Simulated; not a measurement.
## Charge state +2 of V_N-V_Al in AlN (F-43m)

Aim: the structure, spin and electronic states of V_N-V_Al in AlN (F-43m) with charge +2. The model is a cell of 54 host atoms with 1 N and 1 Al taken out.

Calculated with an electronic-structure code; plane-wave PAW DFT, r2SCAN, HSE06 and PBE0; relaxation and single points of a defect supercell at fixed charge in a uniform background.

## 1. Starting point

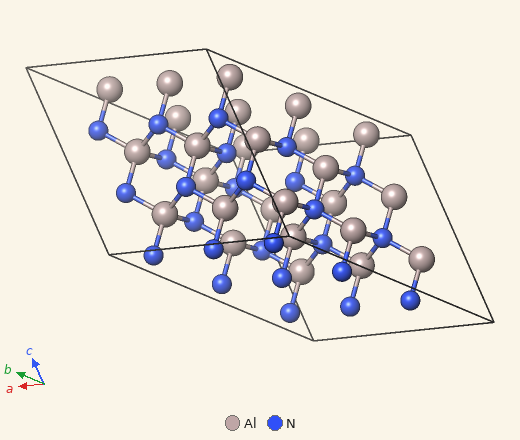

Start, viewed from a free direction; aluminium light grey, nitrogen blue.

The cell holds 52 atoms: 26 Al and 26 N. Its edges and angles: a = 9.269 Å, b = 9.269 Å, c = 9.269 Å, α = 60.0°, β = 60.0°, γ = 60.0°. It derives from AlN (space group F-43m). Nearest the centre at fractional (0.375, 0.375, 0.542): N28 at 2.38 Å, N12 at 2.38 Å, N24 at 2.38 Å, Al31 at 2.38 Å, Al43 at 2.38 Å, Al27 at 2.38 Å, Al33 at 3.23 Å, Al45 at 3.23 Å. The cell carries charge +2.

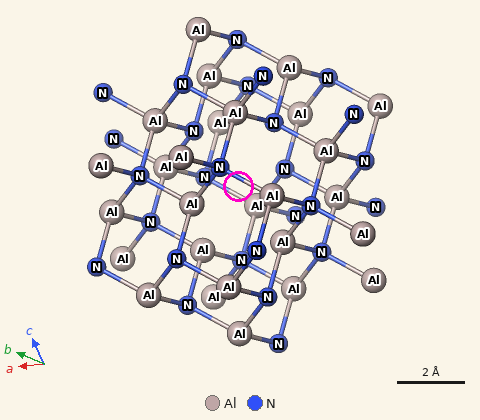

The atoms within 5 Å of the centre. A ring marks the centre wherever it is empty.

Structure file:

```xyz
52
Lattice="0.0000 6.5542 6.5542 6.5542 0.0000 6.5542 6.5542 6.5542 0.0000" Properties=species:S:1:pos:R:3 pbc="T T T"
Al    0.0000    0.0000    0.0000
N     1.0924    1.0924    1.0924
Al    2.1847    2.1847    0.0000
N     3.2771    3.2771    1.0924
Al    4.3695    4.3695    0.0000
N     5.4618    5.4618    1.0924
Al    2.1847    0.0000    2.1847
N     3.2771    1.0924    3.2771
Al    4.3695    2.1847    2.1847
N     5.4618    3.2771    3.2771
Al    6.5542    4.3695    2.1847
N     7.6466    5.4618    3.2771
Al    4.3695    0.0000    4.3695
N     5.4618    1.0924    5.4618
Al    6.5542    2.1847    4.3695
N     7.6466    3.2771    5.4618
Al    8.7389    4.3695    4.3695
N     9.8313    5.4618    5.4618
Al    0.0000    2.1847    2.1847
N     1.0924    3.2771    3.2771
Al    2.1847    4.3695    2.1847
N     3.2771    5.4618    3.2771
Al    4.3695    6.5542    2.1847
N     5.4618    7.6466    3.2771
Al    2.1847    2.1847    4.3695
N     3.2771    3.2771    5.4618
Al    4.3695    4.3695    4.3695
N     7.6466    7.6466    5.4618
Al    4.3695    2.1847    6.5542
N     5.4618    3.2771    7.6466
Al    6.5542    4.3695    6.5542
N     7.6466    5.4618    7.6466
Al    8.7389    6.5542    6.5542
N     9.8313    7.6466    7.6466
Al    0.0000    4.3695    4.3695
N     1.0924    5.4618    5.4618
Al    2.1847    6.5542    4.3695
N     3.2771    7.6466    5.4618
Al    4.3695    8.7389    4.3695
N     5.4618    9.8313    5.4618
Al    2.1847    4.3695    6.5542
N     3.2771    5.4618    7.6466
Al    4.3695    6.5542    6.5542
N     5.4618    7.6466    7.6466
Al    6.5542    8.7389    6.5542
N     7.6466    9.8313    7.6466
Al    4.3695    4.3695    8.7389
N     5.4618    5.4618    9.8313
Al    6.5542    6.5542    8.7389
N     7.6466    7.6466    9.8313
Al    8.7389    8.7389    8.7389
N     9.8313    9.8313    9.8313
```

The host's dielectric constants go in as inputs: 4.64 for the electrons alone, 8.51 with the ions, computed on the host (DFPT, PBEsol, on the r2SCAN cell), and a cell off the functional's own equilibrium shifts the ionic part.

The cell's shortest repeat is 9.3 Å.

## 2. Relaxing the atoms, r2SCAN

Random displacements of about 0.05 Å break the site symmetry at the start, so that the relaxation can reach a distorted minimum if there is one. Forces are taken at one point at (¼, ¼, ¼). The cell holds 2 electrons fewer than the neutral one, with a uniform background that keeps it neutral on the whole.

File qp2.relax/input.yaml:

```yaml
crystal:
  lattice:
    - [0.0, 2.18472995, 2.18472995]
    - [2.18472995, 0.0, 2.18472995]
    - [2.18472995, 2.18472995, 0.0]
  atoms:
    - { symbol: Al, position: [0.0, 0.0, 0.0] }
    - { symbol: "N", position: [0.25, 0.25, 0.25] }
  supercell: [3, 3, 3]
  defects: [{ vacancy: 27 }, { vacancy: 28 }]
total_charge: 2
basis:
  ecutwfc: 500
  xc_grid: 2
hamiltonian:
  xc: r2scan
  pseudopotentials: { kind: paw, paw: { folder: soft_1 } }
kpoints:
  mp_grid: { grid: [1, 1, 1], shift: [0.25, 0.25, 0.25] }
scf:
  occupations: { method: fixed }
  max_iter: 100
output:
  forces: true
  charged_corrections:
    epsilon: 4.64
    static_epsilon: 8.51
    defect_position: [0.375, 0.375, 0.541667]
relax:
  f_tol: 0.02
  max_steps: 60
  random_displacement: { amplitude: 0.05, seed: 3567 }
checkpoint:
  write: "../qp2.relax.run"
  compress: false
  write_wavefunctions: true
  write_every: 100000
```

The run is started by

```
> dft run input.yaml --threads 8 --pin off --max-ram 18841MiB --backend cpu --events-out ev --progress --plain --runs-dir out
```

Numbers of over 12 decimals in the logs are rounded to 6 here.

The program printed:

```text
[... repeated set-up lines and file paths are left out, and long positions are rounded to six places ...]
Engine: dft, aarch64-unknown-linux-gnu
Pseudopotentials: kind: paw
Pseudopotential: Al, paw, valence charge 3, recommended cutoff 500 eV (meta_gga), soft_1/Al.paw
Pseudopotential: N, paw, valence charge 5, recommended cutoff 500 eV (meta_gga), soft_1/N.paw
Functional definition: r2SCAN
  parameter k0 = 0.174
  parameter k1 = 0.065
  parameter a1 = 4.9479
  exchange = r2scan_x(k0 = k0, k1 = k1, a1 = a1)
  correlation = r2scan_c
Crystal: 52 atoms, lattice volume = 563.102 Å³
Basis set: ecut = 500 eV, 14331 PW (Γ), exchange–correlation on 144×144×144 points (8 copies of the dense FFT grid, shifted against one another)
Bands: 155, of which v1, the nominal top of the filled ones, is band 103 counted from 1 (102 counted from 0)
Symmetry: 1 space group operations
k-points: 1
Non-local potential: Al, projectors of the file, l = 0: 2, l = 1: 2, l = 2: 1
Non-local potential: N, projectors of the file, l = 0: 2, l = 1: 2, l = 2: 1
PAW form: soft (Blöchl's): semilocal exchange-correlation on the pseudo side does not see the compensation charge
PAW frozen core: Al, regenerated for the run's functional (the file was generated under x = pbe(κ = 0.804, μ = 0.219515), c = pbe(β = 0.066725))
PAW frozen core: N, regenerated for the run's functional (the file was generated under x = pbe(κ = 0.804, μ = 0.219515), c = pbe(β = 0.066725))
PAW one-centre angular grid: Al, 302 points (default); XC on 160 Gauss nodes
PAW one-centre angular grid: N, 302 points (default); XC on 160 Gauss nodes
Initial density: superposition of atomic densities (chi_scale 0.1, normalization cell, long waves kept (reshape's long-wave potential 0.14 eV rms))
Initial wavefunctions: pseudopotential atomic-orbital guess
Functional: x = r2scan, c = r2scan; τ floored in thin density (d = 2e-4 eV/Å³)
SCF iter   1: F=—  HF=-24176.329361 eV  |F-HF|=—  |Δ(HF+E_count)|=         —  Δρ=1.44e-1  dr2=1.54e2  dr2_τ=1.50e1  ethr=3.10e-3  ⟨swp⟩=5.0  Hψ=509  notcnv=0  defer=50
preconditioner: auto → Resta (q_TF=auto, 2.307 Å⁻¹)  ε∞=3.3  [insulator: Δε(μ)=0.078 eV  Ē_g=14.945 eV  n_scr=112 (ndim 8)  ℏωp=22.5 eV  f_vac=0.000  ε∞_Penn≈3.3]
SCF iter   2: F=—  HF=-24139.873299 eV  |F-HF|=—  |Δ(HF+E_count)|=    3.65e1  Δρ=6.92e-2  dr2=4.04e1  dr2_τ=4.94e0  ethr=3.10e-3  ⟨swp⟩=3.0  Hψ=315  notcnv=0  defer=50
SCF iter   3: F=—  HF=-24146.561884 eV  |F-HF|=—  |Δ(HF+E_count)|=    6.69e0  Δρ=6.22e-2  dr2=3.05e1  dr2_τ=3.32e0  ethr=3.10e-3  ⟨swp⟩=3.0  Hψ=347  notcnv=0  defer=50
SCF iter   4: F=—  HF=-24141.574407 eV  |F-HF|=—  |Δ(HF+E_count)|=    4.99e0  Δρ=3.43e-2  dr2=9.94e0  dr2_τ=2.54e-1  ethr=3.10e-3  ⟨swp⟩=2.0  Hψ=267  notcnv=0  defer=50
SCF iter   5: F=—  HF=-24143.491118 eV  |F-HF|=—  |Δ(HF+E_count)|=    1.92e0  Δρ=4.82e-2  dr2=2.60e1  dr2_τ=1.05e0  ethr=3.10e-3  ⟨swp⟩=3.0  Hψ=269  notcnv=0  defer=50  recentre
SCF iter   6: F=—  HF=-24140.714058 eV  |F-HF|=—  |Δ(HF+E_count)|=    2.78e0  Δρ=2.89e-2  dr2=8.38e0  dr2_τ=3.76e-1  ethr=3.10e-3  ⟨swp⟩=2.0  Hψ=194  notcnv=0  defer=50
SCF iter   7: F=—  HF=-24140.663344 eV  |F-HF|=—  |Δ(HF+E_count)|=   5.07e-2  Δρ=2.06e-2  dr2=4.99e0  dr2_τ=2.05e-1  ethr=3.10e-3  ⟨swp⟩=2.0  Hψ=165  notcnv=0  defer=48
SCF iter   8: F=—  HF=-24140.466862 eV  |F-HF|=—  |Δ(HF+E_count)|=   1.96e-1  Δρ=8.05e-3  dr2=6.13e-1  dr2_τ=2.52e-2  ethr=2.42e-3  ⟨swp⟩=1.0  Hψ=107  notcnv=0  defer=48
SCF iter   9: F=—  HF=-24140.450851 eV  |F-HF|=—  |Δ(HF+E_count)|=   1.60e-2  Δρ=5.40e-3  dr2=2.58e-1  dr2_τ=1.14e-2  ethr=2.97e-4  ⟨swp⟩=2.0  Hψ=109  notcnv=0  defer=50
SCF iter  10: F=—  HF=-24140.445997 eV  |F-HF|=—  |Δ(HF+E_count)|=   4.85e-3  Δρ=5.40e-3  dr2=2.91e-1  dr2_τ=1.14e-2  ethr=1.25e-4  ⟨swp⟩=2.0  Hψ=109  notcnv=0  defer=49
SCF iter  11: F=—  HF=-24140.437128 eV  |F-HF|=—  |Δ(HF+E_count)|=   8.87e-3  Δρ=3.00e-3  dr2=9.11e-2  dr2_τ=4.94e-4  ethr=1.25e-4  ⟨swp⟩=1.0  Hψ=107  notcnv=0  defer=48
SCF iter  12: F=—  HF=-24140.434673 eV  |F-HF|=—  |Δ(HF+E_count)|=   2.45e-3  Δρ=1.24e-3  dr2=1.39e-2  dr2_τ=5.27e-4  ethr=4.42e-5  ⟨swp⟩=1.0  Hψ=107  notcnv=0  defer=48
SCF iter  13: F=—  HF=-24140.435506 eV  |F-HF|=—  |Δ(HF+E_count)|=   8.33e-4  Δρ=2.12e-3  dr2=4.72e-2  dr2_τ=1.60e-3  ethr=6.76e-6  ⟨swp⟩=2.0  Hψ=109  notcnv=0  defer=50  recentre
SCF iter  14: F=—  HF=-24140.434352 eV  |F-HF|=—  |Δ(HF+E_count)|=   1.15e-3  Δρ=8.31e-4  dr2=6.66e-3  dr2_τ=4.70e-5  ethr=6.76e-6  ⟨swp⟩=2.0  Hψ=109  notcnv=0  defer=48
SCF iter  15: F=—  HF=-24140.433929 eV  |F-HF|=—  |Δ(HF+E_count)|=   4.23e-4  Δρ=2.17e-4  dr2=4.65e-4  dr2_τ=3.05e-6  ethr=3.23e-6  ⟨swp⟩=1.0  Hψ=155  notcnv=0  defer=48
SCF iter  16: F=—  HF=-24140.433924 eV  |F-HF|=—  |Δ(HF+E_count)|=   5.34e-6  Δρ=8.57e-5  dr2=7.24e-5  dr2_τ=3.02e-6  ethr=2.26e-7  ⟨swp⟩=1.0  Hψ=107  notcnv=0  defer=48
SCF iter  17: F=—  HF=-24140.433926 eV  |F-HF|=—  |Δ(HF+E_count)|=   2.67e-6  Δρ=8.18e-5  dr2=6.75e-5  dr2_τ=2.70e-6  ethr=3.52e-8  ⟨swp⟩=1.0  Hψ=107  notcnv=0  defer=48
SCF iter  18: F=—  HF=-24140.433925 eV  |F-HF|=—  |Δ(HF+E_count)|=   1.04e-6  Δρ=4.47e-5  dr2=2.00e-5  dr2_τ=3.34e-7  ethr=3.27e-8  ⟨swp⟩=1.0  Hψ=107  notcnv=0  defer=48
SCF iter  19: F=-24140.433924 eV  HF=-24140.433925 eV  |F-HF|=4.66e-7  |Δ(HF+E_count)|=   3.32e-7  Δρ=8.81e-6  dr2=6.71e-7  dr2_τ=2.13e-8  ethr=4.85e-9  ⟨swp⟩=3.0  Hψ=300  notcnv=0
SCF 1 converged in 19 iterations: F = -24140.433924 eV  dr2 = 6.71e-7
  greatest PAW one-centre occupation: 0.811 electrons in one spin orbital (limit 2), on the N atom at site 23 (counted from 0), in its partial waves of l = 0
relax step   1: F+E_penalty+E_count = -24140.43392444 eV  Δ(F+E_penalty+E_count) = +0.000e0 eV  max|allowed force component| = 2.280e0 eV/Å  Δτ_max = 0.0000 Å  (19 SCF iters, dr2 threshold 1.00e-5 eV, accepted)
[... the SCF cycles and remarks between the steps are left out from here to the last step ...]
relax step   2: F+E_penalty+E_count = -24142.86748478 eV  Δ(F+E_penalty+E_count) = -2.434e0 eV  max|allowed force component| = 1.448e0 eV/Å  Δτ_max = 0.1881 Å  (18 SCF iters, dr2 threshold 1.00e-4 eV, accepted)
relax step   3: F+E_penalty+E_count = -24143.89407222 eV  Δ(F+E_penalty+E_count) = -1.027e0 eV  max|allowed force component| = 8.223e-1 eV/Å  Δτ_max = 0.1996 Å  (13 SCF iters, dr2 threshold 1.00e-4 eV, accepted)
relax step   4: F+E_penalty+E_count = -24144.02659253 eV  Δ(F+E_penalty+E_count) = -1.325e-1 eV  max|allowed force component| = 4.771e-1 eV/Å  Δτ_max = 0.1197 Å  (14 SCF iters, dr2 threshold 1.00e-4 eV, accepted)
relax step   5: F+E_penalty+E_count = -24144.06869263 eV  Δ(F+E_penalty+E_count) = -4.210e-2 eV  max|allowed force component| = 1.987e-1 eV/Å  Δτ_max = 0.1015 Å  (11 SCF iters, dr2 threshold 7.34e-5 eV, accepted)
relax step   6: F+E_penalty+E_count = -24144.08206149 eV  Δ(F+E_penalty+E_count) = -1.337e-2 eV  max|allowed force component| = 1.405e-2 eV/Å  Δτ_max = 0.0364 Å  (10 SCF iters, dr2 threshold 6.85e-6 eV, accepted)
iter 1 solved again at ethr=7.53e-10 eV; its pass at ethr=3.10e-3 eV (dr2=1.55e-6 eV) is discarded
SCF iter   1: F=—  HF=-24144.082063 eV  |F-HF|=—  |Δ(HF+E_count)|=         —  Δρ=1.44e-5  dr2=1.55e-6  dr2_τ=8.93e-8  ethr=7.53e-10  ⟨swp⟩=1.0  Hψ=367  notcnv=0  defer=44
SCF iter   2: F=—  HF=-24144.082065 eV  |F-HF|=—  |Δ(HF+E_count)|=   2.06e-6  Δρ=1.11e-4  dr2=1.22e-4  dr2_τ=4.53e-6  ethr=7.53e-10  ⟨swp⟩=2.0  Hψ=191  notcnv=0  defer=44  recentre
SCF iter   3: F=—  HF=-24144.082063 eV  |F-HF|=—  |Δ(HF+E_count)|=   2.05e-6  Δρ=2.14e-5  dr2=4.32e-6  dr2_τ=1.78e-7  ethr=7.53e-10  ⟨swp⟩=2.0  Hψ=191  notcnv=0  defer=44
SCF iter   4: F=—  HF=-24144.082063 eV  |F-HF|=—  |Δ(HF+E_count)|=   1.93e-8  Δρ=2.08e-5  dr2=4.00e-6  dr2_τ=2.14e-7  ethr=7.53e-10  ⟨swp⟩=1.0  Hψ=111  notcnv=0  defer=44
SCF iter   5: F=-24144.082063 eV  HF=-24144.082063 eV  |F-HF|=2.35e-8  |Δ(HF+E_count)|=   9.06e-8  Δρ=3.62e-6  dr2=6.93e-8  dr2_τ=2.93e-9  ethr=4.85e-11  ⟨swp⟩=3.0  Hψ=452  notcnv=0
SCF 7 converged in 5 iterations: F = -24144.082063 eV  dr2 = 6.93e-8
relax step   7: F+E_penalty+E_count = -24144.08206254 eV  Δ(F+E_penalty+E_count) = -1.048e-6 eV  max|allowed force component| = 1.347e-2 eV/Å  Δτ_max = 0.0000 Å  (5 SCF iters, accepted)
NSCF: frozen V_eff on 1 k-points
the band table was solved once a step of the walk had ended and its energy, with any forces and stress, was formed, with the checks that follow a solve (937 applications of the Hamiltonian). They found nothing against the state; [...]
iter 1 solved again at ethr=3.36e-11 eV; its pass at ethr=3.10e-3 eV (dr2=6.92e-8 eV) is discarded
SCF iter   1: F=—  HF=-24144.082063 eV  |F-HF|=—  |Δ(HF+E_count)|=         —  Δρ=3.62e-6  dr2=6.94e-8  dr2_τ=2.94e-9  ethr=3.36e-11  ⟨swp⟩=1.0  Hψ=433  notcnv=0
SCF iter   2: F=—  HF=-24144.082063 eV  |F-HF|=—  |Δ(HF+E_count)|=   2.55e-8  Δρ=1.08e-5  dr2=1.08e-6  dr2_τ=4.35e-8  ethr=3.36e-11  ⟨swp⟩=4.0  Hψ=361  notcnv=0  recentre
SCF iter   3: F=—  HF=-24144.082063 eV  |F-HF|=—  |Δ(HF+E_count)|=   9.94e-9  Δρ=8.47e-6  dr2=7.05e-7  dr2_τ=3.05e-8  ethr=3.36e-11  ⟨swp⟩=2.0  Hψ=191  notcnv=0
SCF iter   4: F=—  HF=-24144.082063 eV  |F-HF|=—  |Δ(HF+E_count)|=  2.55e-10  Δρ=8.39e-6  dr2=6.99e-7  dr2_τ=3.09e-8  ethr=3.36e-11  ⟨swp⟩=2.0  Hψ=190  notcnv=0
SCF iter   5: F=-24144.082063 eV  HF=-24144.082063 eV  |F-HF|=1.09e-8  |Δ(HF+E_count)|=   1.16e-8  Δρ=1.47e-6  dr2=1.89e-8  dr2_τ=1.16e-9  ethr=3.36e-11  ⟨swp⟩=2.0  Hψ=350  notcnv=0
SCF 8 converged in 5 iterations: F = -24144.082063 eV  dr2 = 1.89e-8
NSCF: frozen V_eff on 1 k-points
the band table was solved once a step of the walk had ended and its energy, with any forces and stress, was formed, with the checks that follow a solve (634 applications of the Hamiltonian). They found nothing against the state; [...]
SCF converged after 5 iterations
Free energy (F): -24144.082063 eV
Harris-Foulkes:  -24144.082063 eV  (|F-HF|=1.09e-8)
Internal energy: -24144.082063 eV  (E = F + TS)
E sigma→0 (E₀):  -24144.082063 eV
Fermi energy:    7.036572 eV
--- Per-component energies (eV) ---
  E_band       = 197.170969
  E_kinetic    = 4073.528617
  E_local      = -6115.534677  (includes V_loc(G=0)·N_el)
  E_nonlocal   = 1134.716543
  E_hartree    = 2305.728764
  E_xc         = -2479.216390
  E_vxc        = -3031.164589  (∫ρ·V_xc dr)
  E_paw        = -15728.598171  (= ΣΔE_a)
  E_vpaw       = -638.424747  (= ΣTr[D̂ρ^β])
  E_aug_tail   = -0.000173  (compensation charges beyond the density's cutoff)
  E_vtau       = 162.592734  (kinetic-family band-sum trace: ∫τ·v_τ [+ j·A + Jᵃ·Aᵃ] dr)
  E_ewald      = -7332.375080
  E_core_change = -2.331495  (= ΣΔE_core)
  E_smearing   = -0.000000  (= −TS)
  E_closure    = 0.000000  (closes the sum)
  E_deformation_potential = 33.121952  (in the stress; not in F)
  Σ components = -24144.082063   (vs F -24144.082063, Δ=0.00e0)
--- Forces (eV/Å), atoms counted from 1 ---
  atom   1  Al    -0.00521200     0.00593730    -0.00335296
  atom   2  N     -0.00206582     0.00820825    -0.00502461
  [... 9 atoms left out ...]
  atom  12  N     -0.00284710     0.00193035    -0.00176710
  [... 11 atoms left out ...]
  atom  24  N     -0.00270161     0.00278794     0.00657995
  [... 2 atoms left out ...]
  atom  27  Al     0.00499964    -0.00975425    -0.00030942
  atom  28  N     -0.00274705     0.01012692    -0.00421644
  [... 2 atoms left out ...]
  atom  31  Al    -0.00392955    -0.00909750     0.00653984
  atom  32  N     -0.00101549     0.00359259    -0.00846676
  atom  33  Al     0.00525810    -0.01026983     0.00860569
  [... 5 atoms left out ...]
  atom  39  Al    -0.00673592    -0.00415972     0.00182157
  [... 3 atoms left out ...]
  atom  43  Al    -0.00708621    -0.00780431     0.00991253
  [... 1 atom left out ...]
  atom  45  Al     0.00149974    -0.00691378     0.00975801
  [... 7 atoms left out ...]
  max |Σ_I F_I| component: 2.00e-2 eV/Å
--- Charged-cell corrections in eV (Makov–Payne, q = +2.000 e, ε = 8.510) ---
  F (periodic)     = -24144.082063  (uncorrected; the corrections below are reported, never added to it)
  E_corr1          = +1.183667  (monopole, q²α_M/2εL)
  F Makov-Payne    = -24142.898396  (F + E_corr1; no measured alignment; for a localised charge, not one spread in a band: unchecked)
  no potential alignment in this run, which stands beside a crystal: run the host's input off dft write-host-input, and read the two finished runs by dft place-levels (neither reads a slab, a wire or a sheet, whose cell leaves a vacuum)
--- Band table (eV) ---
  k-point 0: bands = ["-9.4104", "-8.7489", "-8.4893", "-8.3267", [... 147 left out ...] "17.5317", "17.6126", "17.6611", "17.6765"]
--- Relaxed structure (7 steps of the walk, 7 accepted, 0 SCFs on fresh bases) ---
  F+E_penalty+E_count = -24144.08206254 eV   max|allowed force component| = 1.347e-2 eV/Å
  atoms:
    - { symbol: Al, position: [-0.000305, -0.000231, -0.000597] }
    - { symbol: N, position: [0.083573, 0.082942, 0.084405] }
    [... 9 atoms left out ...]
    - { symbol: N, position: [0.063879, 0.426014, 0.755971] }
    [... 11 atoms left out ...]
    - { symbol: N, position: [0.429856, 0.042089, 0.760243] }
    [... 2 atoms left out ...]
    - { symbol: Al, position: [0.316731, 0.317127, 0.319852] }
    - { symbol: N, position: [0.422778, 0.430348, 0.757181] }
    [... 2 atoms left out ...]
    - { symbol: Al, position: [0.317435, 0.710198, 0.322152] }
    - { symbol: N, position: [0.416420, 0.751735, 0.417633] }
    - { symbol: Al, position: [0.328576, 0.667898, 0.668548] }
    [... 5 atoms left out ...]
    - { symbol: Al, position: [0.669702, -0.001323, 0.668011] }
    [... 3 atoms left out ...]
    - { symbol: Al, position: [0.712693, 0.317971, 0.319749] }
    [... 1 atom left out ...]
    - { symbol: Al, position: [0.664427, 0.333282, 0.670429] }
    [... 7 atoms left out ...]
```

Run time: 36 s. Hardware: 8 threads of Arm Neoverse V2, shared host; peak memory 1.2 GiB.

The steps of the relaxation:

| step | energy less that of the first step (eV) | largest force component (eV/Å) |
| --- | --- | --- |
| 1 | 0.0000 | 2.2797 |
| 2 | -2.4336 | 1.4483 |
| 3 | -3.4601 | 0.8223 |
| 4 | -3.5927 | 0.4771 |
| 5 | -3.6348 | 0.1987 |
| 6 | -3.6481 | 0.0140 |
| 7 | -3.6481 | 0.0135 |

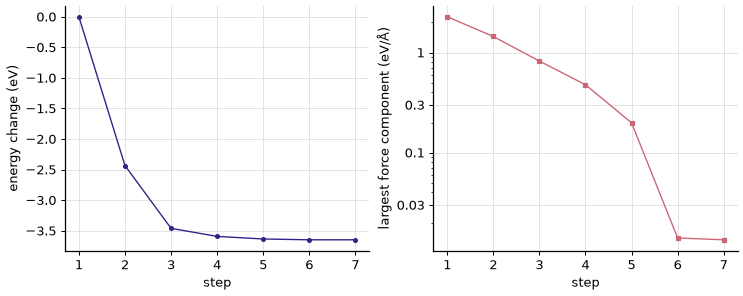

Energy and largest force along the relaxation.

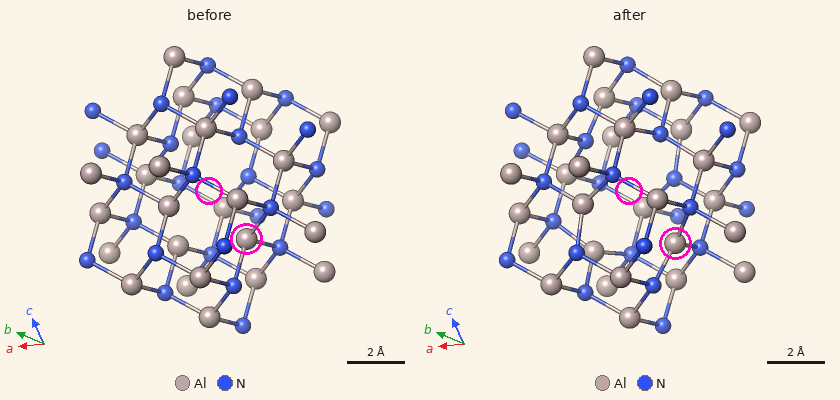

Before and after: the atoms that start within 5 Å of the centre. Al27, which moves most, is ringed if it is among them. A ring with no atom in it marks the empty centre.

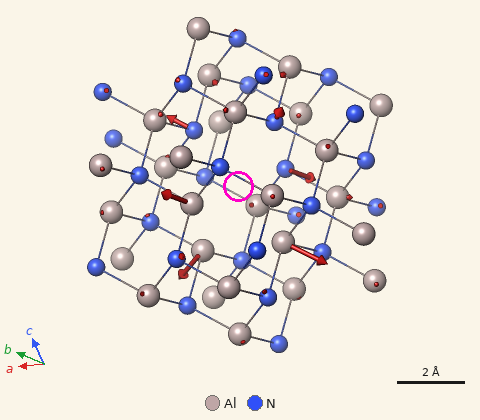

Displacements in the relaxation from the typed sites near the centre, exaggerated, the mean shift taken out; the longest in the cell stands for 0.35 Å. A ring marks the centre wherever it is empty.

The atoms that moved most (Å, from the sites as typed, ahead of the random displacement, the mean shift of all atoms taken out):

| atom | dx | dy | dz | length |
| --- | --- | --- | --- | --- |
| Al27 | -0.196 | -0.200 | -0.215 | 0.353 |
| Al43 | -0.191 | 0.210 | 0.201 | 0.348 |
| Al31 | 0.211 | -0.181 | 0.181 | 0.331 |
| N24 | -0.205 | 0.151 | -0.184 | 0.314 |
| N28 | 0.135 | 0.084 | 0.130 | 0.205 |
| N12 | 0.099 | -0.091 | -0.066 | 0.150 |
| Al7 | -0.031 | 0.025 | 0.041 | 0.057 |
| Al25 | -0.029 | -0.047 | -0.010 | 0.056 |

The largest force component ends at 0.0135 eV/Å, within the tolerance of 0.02 eV/Å. The energy fell by 3.65 eV, counted from the randomly displaced start.

The atoms nearest to the centre after the run:

| atom | distance (Å) |
| --- | --- |
| N12 | 2.517 |
| N28 | 2.566 |
| N24 | 2.664 |
| Al31 | 2.680 |
| Al43 | 2.702 |
| Al27 | 2.704 |
| N10 | 3.220 |
| Al17 | 3.221 |
| N38 | 3.224 |
| Al11 | 3.226 |
| N44 | 3.228 |
| Al33 | 3.234 |
| N22 | 3.234 |
| Al45 | 3.236 |
| N16 | 3.239 |
| N32 | 3.248 |

[end of part 1 of 2]

[Logs are printed without paths, hosts, clocks, repeated set-up lines and the standing remarks that a program may print on its own settings, such as how far it seeks lower states.]

[Hosts, paths, dates, database ids (printed as entryN), source tags and the programs' standing remarks are cut or masked in the printed files.]

[A defect's name tells the site on which it was built; relaxed atoms can leave that site.]

[For some hosts the program warned that the k-mesh of the response run may be too coarse for force constants and the static dielectric constant; such warnings are not shown here.]
